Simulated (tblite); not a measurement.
## C₄H₉BF₂O₂: geometry relaxation (part 1 of 2)

System: C₄H₉BF₂O₂.
Method: GFN2-xTB geometry optimisation, gas phase (tblite 0.8.0).

It belongs to a series of runs on one base structure; here: O inserted into a C-C bond.

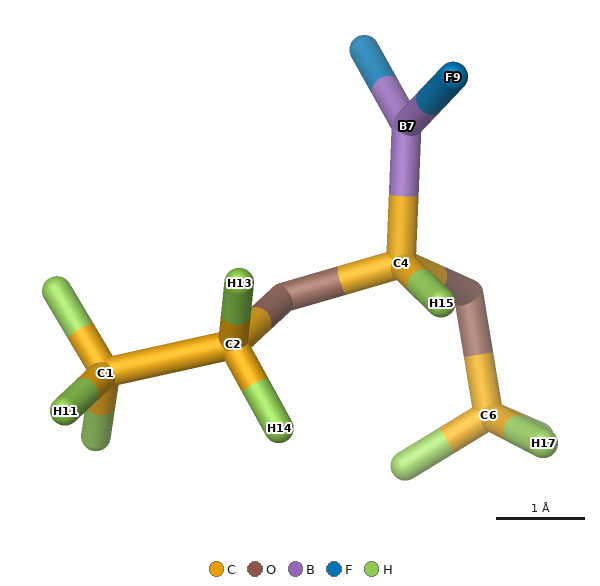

The input geometry (stick view, seen at a tilt; atoms are numbered from 1 in the order of the input). Bond lengths as drawn: B–C 1.59 Å, B–F 1.44 Å, C–C 1.51 Å, C–H 1.10 to 1.13 Å and C–O 1.40 to 1.41 Å.

## Results in brief

```json
{"quantity": "outcome", "value": "converged"}
{"quantity": "total energy", "value": "−872.3632 eV"}
{"quantity": "hardware", "value": "1 CPU thread, shared host"}
{"quantity": "wall time", "value": "0.62 s"}
{"quantity": "peak memory", "value": "0.18 GiB"}
```

## The input
```
{"job": {"kind": "relax", "xc": "GFN2-xTB", "basis": "xTB"}, "charge": 0, "multiplicity": 1}
C     -2.468900    -0.979000     0.186700
C     -1.272200    -0.159300     0.611100
O     -0.332100    -0.109800    -0.440800
C      0.767500     0.716500    -0.110800
O      1.953500     0.116100    -0.583100
C      2.312800    -0.975100     0.223300
B      0.600100     2.121400    -0.828200
F      0.487300     2.189700    -2.258700
F      0.547800     3.328900    -0.041600
H     -2.966100    -0.498400    -0.685300
H     -3.214100    -1.031900     1.017900
H     -2.169100    -2.009800    -0.083600
H     -1.617300     0.859100     0.911800
H     -0.805700    -0.661600     1.503600
H      0.858200     0.934300     0.995200
H      3.223600    -1.445700    -0.188200
H      2.568200    -0.635400     1.260100
H      1.517500    -1.753700     0.252100
```

The first line tells a small driver script what to run in tblite; the rest is the geometry in Å.

Launch command:
```bash
OMP_NUM_THREADS=1 python <driver script> task.json out
```

## Log
```
step      E/eV     max force
  0    -871.53606    3.877
  1    -872.06541    2.219
  2    -872.20105    2.283
  3    -872.25524    0.653
  4    -872.27980    0.480
  5    -872.30025    0.472
  6    -872.30626    0.344
  7    -872.31165    0.219
  8    -872.31425    0.179
  9    -872.31658    0.113
 10    -872.31785    0.090
 11    -872.31871    0.083
 12    -872.31936    0.098
 13    -872.32013    0.119
 14    -872.32101    0.118
 15    -872.32182    0.082
 16    -872.32251    0.068
 17    -872.32320    0.087
 18    -872.32396    0.111
 19    -872.32464    0.090
 20    -872.32511    0.051
 21    -872.32548    0.057
 22    -872.32593    0.067
 23    -872.32651    0.084
 24    -872.32713    0.072
 25    -872.32772    0.076
 26    -872.32833    0.073
 27    -872.32912    0.073
 28    -872.33005    0.092
 29    -872.33086    0.072
 30    -872.33139    0.059
 31    -872.33175    0.056
 32    -872.33209    0.047
 33    -872.33241    0.045
 34    -872.33268    0.050
 35    -872.33293    0.044
 36    -872.33324    0.045
 37    -872.33363    0.063
 38    -872.33415    0.071
 39    -872.33485    0.072
 40    -872.33584    0.091
 41    -872.33714    0.101
 42    -872.33853    0.094
 43    -872.33975    0.074
 44    -872.34072    0.070
 45    -872.34085    0.243
 46    -872.34207    0.081
 47    -872.34262    0.058
 48    -872.34362    0.053
 49    -872.34404    0.060
 50    -872.34533    0.092
 51    -872.34644    0.087
 52    -872.34736    0.095
 53    -872.34806    0.137
 54    -872.34906    0.097
 55    -872.35046    0.111
 56    -872.35145    0.080
 57    -872.35258    0.096
 58    -872.35395    0.107
 59    -872.35536    0.113
 60    -872.35678    0.124
 61    -872.35756    0.082
 62    -872.35827    0.093
 63    -872.35871    0.048
 64    -872.35923    0.047
 65    -872.35956    0.033
 66    -872.35977    0.026
 67    -872.35990    0.031
 68    -872.36002    0.032
 69    -872.36014    0.031
 70    -872.36024    0.021
 71    -872.36032    0.021
 72    -872.36039    0.017
 73    -872.36045    0.014
 74    -872.36050    0.016
 75    -872.36055    0.016
 76    -872.36060    0.017
 77    -872.36065    0.017
 78    -872.36071    0.023
 79    -872.36078    0.025
 80    -872.36089    0.028
 81    -872.36106    0.034
 82    -872.36130    0.040
 83    -872.36156    0.035
 84    -872.36179    0.036
 85    -872.36201    0.037
 86    -872.36225    0.037
 87    -872.36248    0.033
 88    -872.36266    0.025
 89    -872.36280    0.024
 90    -872.36293    0.026
 91    -872.36303    0.022
 92    -872.36308    0.016
 93    -872.36307    0.045
 94    -872.36312    0.013
 95    -872.36315    0.012
 96    -872.36320    0.022
 97    -872.36322    0.015
 98    -872.36324    0.010
```

## Trajectory as extended XYZ (Å, eV, eV/Å), 12 of the 99 frames kept, from step=0 to step=98
```
18
Properties=species:S:1:pos:R:3:forces:R:3 step=0 energy=-871.53606
C    -2.4689   -0.9790    0.1867   -1.0230  -0.3070  -0.2530
C    -1.2722   -0.1593    0.6111   -0.1970  -0.3320   0.7700
O    -0.3321   -0.1098   -0.4408   -0.1340   0.2550   0.7950
C     0.7675    0.7165   -0.1108    0.6890   0.4050  -0.2560
O     1.9535    0.1161   -0.5831   -0.2680   0.0980   0.4060
C     2.3128   -0.9751    0.2233    0.5540  -0.8220   0.5550
B     0.6001    2.1214   -0.8282   -0.2340   2.8270  -1.9910
F     0.4873    2.1897   -2.2587    0.2070   0.3650   3.8540
F     0.5478    3.3289   -0.0416    0.0080  -2.7780  -2.3240
H    -2.9661   -0.4984   -0.6853    0.3840  -0.4420   0.5570
H    -3.2141   -1.0319    1.0179    0.6450   0.0390  -0.6370
H    -2.1691   -2.0098   -0.0836   -0.1710   0.6580   0.0930
H    -1.6173    0.8591    0.9118    0.3250  -0.3970  -0.1860
H    -0.8057   -0.6616    1.5036   -0.1850   0.4600  -0.4040
H     0.8582    0.9343    0.9952   -0.2100  -0.6650  -0.4530
H     3.2236   -1.4457   -0.1882   -0.4120   0.3520  -0.0610
H     2.5682   -0.6354    1.2601   -0.3270  -0.2200  -0.5260
H     1.5175   -1.7537    0.2521    0.3470   0.5040   0.0610
18
Properties=species:S:1:pos:R:3:forces:R:3 step=9 energy=-872.31658
C    -2.4839   -0.9838    0.1848    0.0120  -0.0010   0.0020
C    -1.2848   -0.1686    0.6436   -0.0430  -0.0070   0.0210
O    -0.3389   -0.0972   -0.4058    0.0370   0.0300   0.1020
C     0.7931    0.7271   -0.1223   -0.0300   0.1060  -0.0170
O     1.9658    0.1096   -0.5567   -0.0430   0.0150   0.0240
C     2.3309   -0.9994    0.2415   -0.0130  -0.0080  -0.0020
B     0.6225    2.1514   -0.8698   -0.0370  -0.0320   0.0190
F     0.4797    2.2908   -2.1574    0.0170   0.0010  -0.0640
F     0.5279    3.2701   -0.1840   -0.0110   0.0360   0.0210
H    -2.9500   -0.5169   -0.6783    0.0350   0.0130   0.0110
H    -3.2052   -1.0393    0.9959   -0.0140  -0.0220  -0.0250
H    -2.1763   -1.9885   -0.0918    0.0250   0.0190   0.0060
H    -1.6086    0.8463    0.9229    0.0100  -0.0310  -0.0010
H    -0.8230   -0.6387    1.5278   -0.0270   0.0310  -0.0060
H     0.8435    0.8748    0.9810   -0.0030  -0.0060  -0.0980
H     3.2192   -1.4235   -0.2174    0.0210  -0.0260   0.0140
H     2.5508   -0.6673    1.2638    0.0390  -0.0670   0.0090
H     1.5287   -1.7406    0.2640    0.0250  -0.0510  -0.0160
18
Properties=species:S:1:pos:R:3:forces:R:3 step=18 energy=-872.32396
C    -2.4780   -0.9837    0.1855    0.0090   0.0020  -0.0020
C    -1.2921   -0.1628    0.6650   -0.0090   0.0100   0.0060
O    -0.3429   -0.0959   -0.3829    0.0490   0.0480   0.0870
C     0.7878    0.7357   -0.1206    0.0050   0.0400   0.0270
O     1.9607    0.1073   -0.5460   -0.0190   0.0190   0.0100
C     2.3311   -1.0132    0.2377   -0.0050   0.0000  -0.0140
B     0.6128    2.1564   -0.8819    0.0230  -0.0240  -0.0180
F     0.4911    2.2998   -2.1726    0.0080  -0.0350  -0.0020
F     0.5080    3.2774   -0.1987   -0.0210  -0.0260   0.0050
H    -2.9258   -0.5085   -0.6821    0.0020  -0.0120  -0.0090
H    -3.2180   -1.0573    0.9773   -0.0020   0.0000   0.0030
H    -2.1520   -1.9810   -0.0946    0.0090   0.0020  -0.0080
H    -1.6211    0.8522    0.9356    0.0060  -0.0220   0.0070
H    -0.8386   -0.6275    1.5562   -0.0060   0.0300  -0.0280
H     0.8425    0.9096    0.9767   -0.0070  -0.0420  -0.0270
H     3.2232   -1.4250   -0.2258    0.0180   0.0020  -0.0370
H     2.5604   -0.7094    1.2659   -0.0280   0.0150   0.0160
H     1.5419   -1.7679    0.2471   -0.0300  -0.0070  -0.0150
18
Properties=species:S:1:pos:R:3:forces:R:3 step=27 energy=-872.32912
C    -2.4630   -0.9811    0.1818   -0.0050  -0.0050   0.0110
C    -1.2980   -0.1458    0.6893   -0.0050  -0.0020  -0.0070
O    -0.3382   -0.0794   -0.3485    0.0280   0.0270   0.0610
C     0.7973    0.7490   -0.0963   -0.0260   0.0090   0.0140
O     1.9620    0.1181   -0.5339   -0.0310  -0.0010  -0.0070
C     2.3214   -1.0229    0.2212    0.0170  -0.0130  -0.0050
B     0.6133    2.1468   -0.8874   -0.0080   0.0120   0.0110
F     0.5206    2.2585   -2.1845    0.0150  -0.0080   0.0600
F     0.4594    3.2723   -0.2223   -0.0320   0.0380  -0.0390
H    -2.9009   -0.5115   -0.6940    0.0140   0.0170   0.0010
H    -3.2189   -1.0722    0.9553   -0.0170  -0.0030   0.0290
H    -2.1153   -1.9706   -0.0997    0.0170  -0.0080   0.0090
H    -1.6432    0.8646    0.9582    0.0270  -0.0200  -0.0420
H    -0.8554   -0.6036    1.5899    0.0000   0.0110  -0.0500
H     0.8605    0.9254    1.0005   -0.0090  -0.0190  -0.0480
H     3.2173   -1.4142   -0.2503    0.0580  -0.0440  -0.0050
H     2.5368   -0.7466    1.2594    0.0020   0.0050   0.0390
H     1.5355   -1.7807    0.2030   -0.0460   0.0040  -0.0310
18
Properties=species:S:1:pos:R:3:forces:R:3 step=36 energy=-872.33324
C    -2.4500   -0.9801    0.1846    0.0080  -0.0020  -0.0060
C    -1.2988   -0.1320    0.7017    0.0100   0.0020  -0.0100
O    -0.3272   -0.0683   -0.3252    0.0060   0.0220   0.0130
C     0.8079    0.7610   -0.0707   -0.0250   0.0030  -0.0060
O     1.9673    0.1300   -0.5240   -0.0030   0.0210   0.0200
C     2.3121   -1.0342    0.2032    0.0010  -0.0010   0.0090
B     0.6097    2.1495   -0.8769   -0.0250  -0.0110  -0.0160
F     0.5578    2.2175   -2.1792    0.0160   0.0160   0.0220
F     0.3880    3.2907   -0.2589   -0.0160  -0.0360   0.0090
H    -2.8776   -0.5129   -0.6972   -0.0140  -0.0010  -0.0080
H    -3.2174   -1.0833    0.9463    0.0160   0.0190   0.0180
H    -2.0835   -1.9639   -0.0925   -0.0010  -0.0180   0.0030
H    -1.6529    0.8787    0.9542    0.0200  -0.0120  -0.0060
H    -0.8632   -0.5824    1.6080    0.0050   0.0260  -0.0130
H     0.8742    0.9258    1.0269    0.0090   0.0020  -0.0390
H     3.2161   -1.4212   -0.2585    0.0130  -0.0050  -0.0210
H     2.5095   -0.7857    1.2520    0.0000  -0.0120   0.0430
H     1.5191   -1.7829    0.1481   -0.0210  -0.0120  -0.0120
18
Properties=species:S:1:pos:R:3:forces:R:3 step=45 energy=-872.34085
C    -2.4146   -0.9792    0.1977    0.0310   0.0310   0.0130
C    -1.2757   -0.0996    0.6910    0.0190   0.0190   0.0080
O    -0.2876   -0.0514   -0.3201    0.0000   0.0550   0.0320
C     0.8401    0.7857   -0.0381   -0.0660   0.0200  -0.0060
O     2.0122    0.1635   -0.4595   -0.0100   0.0170   0.0360
C     2.2844   -1.0681    0.1860   -0.0210   0.0120  -0.0220
B     0.5886    2.1470   -0.8691   -0.0190   0.1220  -0.0320
F     0.6701    2.2067   -2.1727   -0.0040   0.0430   0.1280
F     0.1499    3.2519   -0.2906    0.0450  -0.2210  -0.0900
H    -2.8549   -0.5429   -0.6943   -0.0020  -0.0030   0.0110
H    -3.1712   -1.0609    0.9728   -0.0150  -0.0150  -0.0160
H    -2.0439   -1.9697   -0.0531    0.0130   0.0290   0.0330
H    -1.6415    0.9162    0.9056   -0.0160  -0.0340  -0.0120
H    -0.8398   -0.5062    1.6183   -0.0260  -0.0160  -0.0240
H     0.8707    0.9593    1.0606    0.0270  -0.0390  -0.0550
H     3.1948   -1.4364   -0.2760    0.0710  -0.0440   0.0310
H     2.4349   -0.9278    1.2642   -0.0070   0.0290  -0.0490
H     1.4748   -1.7818    0.0190   -0.0190  -0.0060   0.0150
```

Hardware used: one thread of Arm Neoverse V1. The machine was shared with other jobs.
